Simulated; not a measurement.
# Ga3B: one candidate structure

Aim: relax Ga3B from this start, AlF3 type (R-3c, No. 167), and see where it ends.

Computed with an electronic-structure code (DFT PBE, scalar-relativistic, plane waves, PAW, unless a step's input says otherwise).

## (1) Starting point

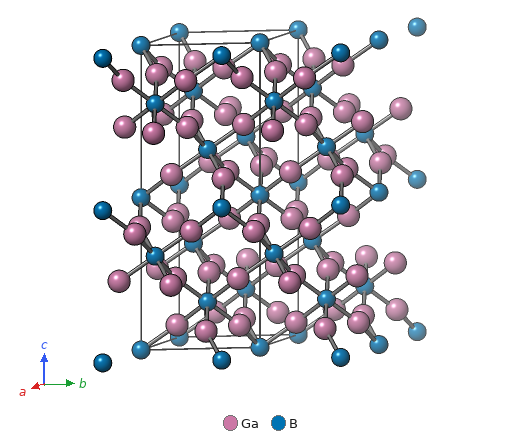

The starting structure, seen slightly off an axis (gallium pink, boron blue). 2×2×1 cells are drawn. Atoms on the faces are drawn again on the opposite ones. The cell drawn here is the conventional one.

Coordinates:

```cif
data_structure
_symmetry_space_group_name_H-M 'P 1'
_symmetry_Int_Tables_number 1
_cell_length_a 5.7363
_cell_length_b 5.7363
_cell_length_c 5.7363
_cell_angle_alpha 58.677
_cell_angle_beta 58.677
_cell_angle_gamma 58.677
_cell_volume 129.44
loop_
_atom_site_label
_atom_site_type_symbol
_atom_site_fract_x
_atom_site_fract_y
_atom_site_fract_z
_atom_site_occupancy
Ga1 Ga 0.17750 0.32250 0.75000 1
Ga2 Ga 0.75000 0.17750 0.32250 1
Ga3 Ga 0.32250 0.75000 0.17750 1
Ga4 Ga 0.82250 0.67750 0.25000 1
Ga5 Ga 0.25000 0.82250 0.67750 1
Ga6 Ga 0.67750 0.25000 0.82250 1
B1 B 0.50000 0.50000 0.50000 1
B2 B 0.00000 0.00000 0.00000 1
```

## (2) A first look at the start

File input.yaml:

```yaml
crystal:
  lattice:
    - [2.8106214672, 1.6227130606, 4.7299494212]
    - [-2.8106214672, 1.6227130606, 4.7299494212]
    - [0.0, -3.2454261213, 4.7299494212]
  atoms:
    - { symbol: Ga, position: [0.1775, 0.3225, 0.75] }
    - { symbol: Ga, position: [0.75, 0.1775, 0.3225] }
    - { symbol: Ga, position: [0.3225, 0.75, 0.1775] }
    - { symbol: Ga, position: [0.8225, 0.6775, 0.25] }
    - { symbol: Ga, position: [0.25, 0.8225, 0.6775] }
    - { symbol: Ga, position: [0.6775, 0.25, 0.8225] }
    - { symbol: B, position: [0.5, 0.5, 0.5] }
    - { symbol: B, position: [0.0, 0.0, 0.0] }
basis:
  ecutwfc: 420
kpoints:
  mp_grid: { grid: [6, 6, 6] }
hamiltonian:
  xc: pbe
scf:
  occupations: { method: gaussian, width: 0.1 }
  lower_state_search: "off"
output:
  forces: true
  stress: true
  eigenvalues: true
```

Command:

```bash
$ dft run input.yaml --threads 1 --pin off --max-ram 2560MiB --backend cpu --events-out ev --progress --plain --runs-dir out
```

Output, cut to the lines that bear on the results:

```text
Warning: RAYON_NUM_THREADS=1 ignored (pool sized by the plan → 1); use --threads N
[...]
Pseudopotentials: kind: paw
Pseudopotential: Ga, paw, valence charge 13, recommended cutoff 420 eV (normal), Ga.paw
Pseudopotential: B, paw, valence charge 3, recommended cutoff 420 eV (normal), B.paw
Functional definition: PBE
[...]
Crystal: 8 atoms, lattice volume = 129.435 Å³
Basis set: ecut = 420 eV, 2547 PW (Γ), exchange–correlation on 80×80×80 points (8 copies of the dense FFT grid, shifted against one another)
Bands: 51, of which v1, the nominal top of the filled ones, is band 42 counted from 1 (41 counted from 0)
Symmetry: 12 space group operations
Space group: R-3c (ITA 167), of the structure as read, at distance tolerance 5.1e-5 Å
[...]
Entropy (-TS):   -0.024986 eV (-3.123 meV/atom)
Fermi energy:    9.575668 eV
[...]
--- Forces (eV/Å), atoms counted from 1 ---
  atom   1  Ga    -1.04373629     0.00000000     0.00000000
  atom   2  Ga     0.52186814    -0.90390214    -0.00000000
  atom   3  Ga     0.52186814     0.90390214     0.00000000
  atom   4  Ga     1.04373629     0.00000000     0.00000000
  atom   5  Ga    -0.52186814     0.90390214     0.00000000
  atom   6  Ga    -0.52186814    -0.90390214    -0.00000000
  atom   7  B      0.00000000    -0.00000000     0.00000000
  atom   8  B     -0.00000000     0.00000000     0.00000000
[...]
--- Stress (GPa, compression-positive) ---
       16.269317       0.000000       0.000000
        0.000000      16.269317       0.000000
        0.000000       0.000000      14.113754
  P = ⅓ Tr σ = 15.5508 GPa (155.508 kbar)
--- Band table (eV; the first three rows and the last of 32) ---
[...]
```

Run time: 6.3 s. Hardware: 1 thread of Intel Xeon 6975P-C (Granite Rapids), shared host; peak memory 0.51 GiB.

The probe gives pressure 15.6 GPa, largest force 1.04 eV/Å, gap on this mesh none (metal). With stress or forces this large, a rough relaxation on a coarse mesh goes ahead of the careful one.

[end of part 1 of 3]
